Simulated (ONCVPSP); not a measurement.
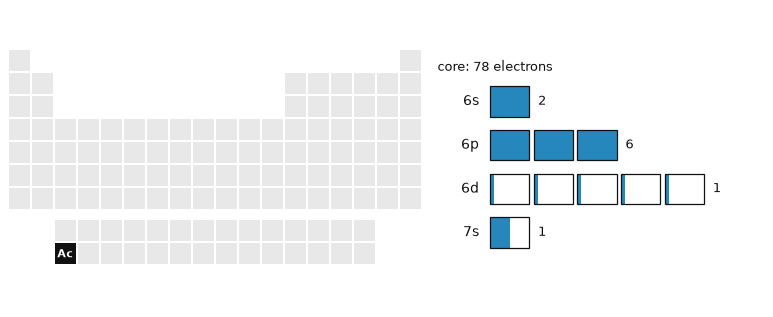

Figure 1. Left, the place of actinium in the periodic table; right, the valence shells of the reference configuration: a box for each of the 2l + 1 orbitals, shaded by the share of the shell that is filled, with the electron count at the right.

Pseudopotential generation for Ac

Actinium (Ac, Z = 89), core [Xe] 4f14 5d10, reference valence 6s2 6p6 6d1 7s1 (an ion of charge +1), valence charge 11. Level asked for: ONCV potential, PBE, fully relativistic, made with ONCVPSP 4.0.1.

Input:
```
# ATOM AND REFERENCE CONFIGURATION
# atsym  z   nc   nv     iexc    psfile
  Ac 89.00   13    4        4      upf
#
#   n    l    f
    1    0    2.00
    2    0    2.00
    2    1    6.00
    3    0    2.00
    3    1    6.00
    3    2   10.00
    4    0    2.00
    4    1    6.00
    4    2   10.00
    4    3   14.00
    5    0    2.00
    5    1    6.00
    5    2   10.00
    6    0    2.00
    6    1    6.00
    6    2    1.00
    7    0    1.00
#
# PSEUDOPOTENTIAL AND OPTIMIZATION
# lmax
    3
#
#   l,   rc,      ep,       ncon, nbas, qcut
    0    2.45    0.00    4    7    5.20
    1    2.35    0.00    4    9    6.50
    2    3.80    0.00    3    8    4.80
    3    4.05    0.46    4    9    3.10
#
# LOCAL POTENTIAL
# lloc, lpopt,  rc(5),   dvloc0
    4    5    2.35    0.00
#
# VANDERBILT-KLEINMAN-BYLANDER PROJECTORs
# l, nproj, debl
    0    2    1.40
    1    2    2.70
    2    2    3.80
    3    3    0.50
#
# MODEL CORE CHARGE
# icmod, fcfact, rcfact
    1    0.55    0.00
#
# LOG DERIVATIVE ANALYSIS
# epsh1, epsh2, depsh
   -3.00    5.00    0.02
#
# OUTPUT GRID
# rlmax, drl
    6.00    0.01
#
# TEST CONFIGURATIONS
# ncnf
    4
# nvcnf
#   n    l    f
    4
    6    0    2.00
    6    1    6.00
    6    2    1.00
    7    0    2.00
#
    4
    6    0    2.00
    6    1    6.00
    6    2    1.00
    7    0    0.00
#
    4
    6    0    2.00
    6    1    6.00
    6    2    0.00
    7    0    0.00
#
    4
    6    0    2.00
    6    1    6.00
    6    2    1.00
    7    0    1.50
#
```

Hardware: 1 CPU thread, shared host.

Run as:
```bash
oncvpspr.x < Ac.dat > Ac.out
```

Log (extracts):
```
ONCVPSP  (Optimized Norm-Conservinng Vanderbilt PSeudopotential)
relativistic version 4.0.1

#   n    l    f        energy (Ha)
    1    0    2.00    -3.9283886D+03
    2    0    2.00    -7.2457495D+02
    2    1    6.00    -5.7827489D+02    -6.9776295D+02
    3    0    2.00    -1.8079727D+02
    3    1    6.00    -1.4137675D+02    -1.6866225D+02
    3    2   10.00    -1.1637196D+02    -1.2199762D+02
    4    0    2.00    -4.5071843D+01
    4    1    6.00    -3.2679944D+01    -3.9669125D+01
    4    2   10.00    -2.2732212D+01    -2.4027107D+01
    4    3   14.00    -1.1068627D+01    -1.1394744D+01
    5    0    2.00    -9.8248678D+00
    5    1    6.00    -6.2276944D+00    -7.7947264D+00
    5    2   10.00    -3.0491885D+00    -3.2759640D+00
    6    0    2.00    -1.6947572D+00
    6    1    6.00    -8.8570238D-01    -1.1330175D+00
    6    2    1.00    -2.6636729D-01    -2.8327683D-01
    7    0    1.00    -3.1849200D-01

Reference configufation results
  iterations    24
  all-electron total energy (Ha)   -2.57858524D+04

Begin loop to  construct optimized pseudo wave functions
and semi-local pseudopoentials for all angular momenta

Calculating optimized projector #   1

 for l=   0

    Fraction of norm inside rc  0.937953
    Optimizing pswf for qcut=   5.21 a_B^-1,  ecut=  13.56 Ha
    Residual kinetic energy error=  1.33D-06 Ha

    Energy error per electron        Cutoff
         Ha          eV             Ha
         0.01000     0.27211        7.04
         0.00100     0.02721        9.30
         0.00010     0.00272       10.92
         0.00001     0.00027       12.36

Calculating optimized projector #   2

 for l=   0

    Fraction of norm inside rc  0.083955
    Optimizing pswf for qcut=   5.21 a_B^-1,  ecut=  13.56 Ha
    Residual kinetic energy error=  2.69D-06 Ha

    Energy error per electron        Cutoff
         Ha          eV             Ha
         0.01000     0.27211        6.20
         0.00100     0.02721        8.95
         0.00010     0.00272       10.95
         0.00001     0.00027       12.79

   Wellstate for l =  1  n =  8 kap= -2
     eigenvalue =   1.8143
     asymptotic potential =   2.3143
     half-point radius =  3.7961

Calculating optimized projector #   1

 for l=   1

    Fraction of norm inside rc  0.712911
    Optimizing pswf for qcut=   6.50 a_B^-1,  ecut=  21.11 Ha
    Residual kinetic energy error=  2.02D-08 Ha
 ERROR pspot:  first pseudo wave function has node,          program will stop
 ERROR pspot: try changing psp parameters for this l
```

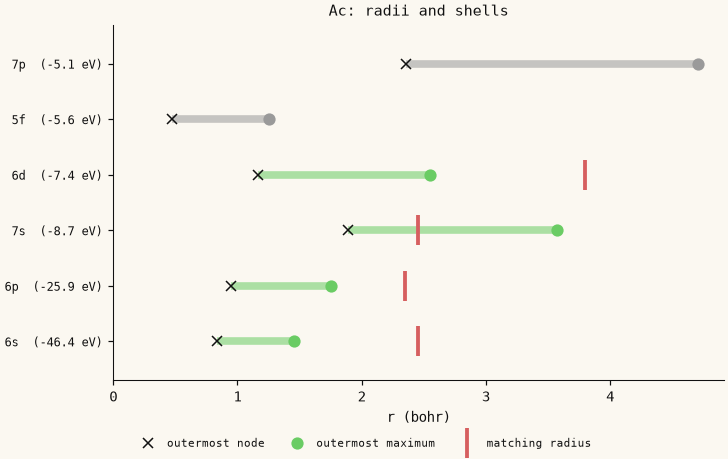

Figure 2. Outer shells of the all-electron reference atom: each bar runs from the outermost node (or the nucleus) to the outermost maximum of u(r); the tick is the radius chosen for the pseudo-wave. Shells without a tick have no pseudo-wave of their own. Levels, nodes and maxima are from ld1.x, scalar-relativistic.

- Radii against the shells: 6s: 2.45 bohr, outside the maximum; 6p: 2.35 bohr, outside the maximum; 7s: 2.45 bohr, between node and maximum; 6d: 3.80 bohr, outside the maximum.

What the run reported:

- outcome: ended with an error
- wall time: 0.82 s

What went wrong:

The generator stopped with the message “ERROR pspot: first pseudo wave function has node, program will stop”. In words: the optimised pseudo-wave of the first projector has a node, so the radial equation cannot be inverted for a potential. It was at work on the p channel when it stopped.
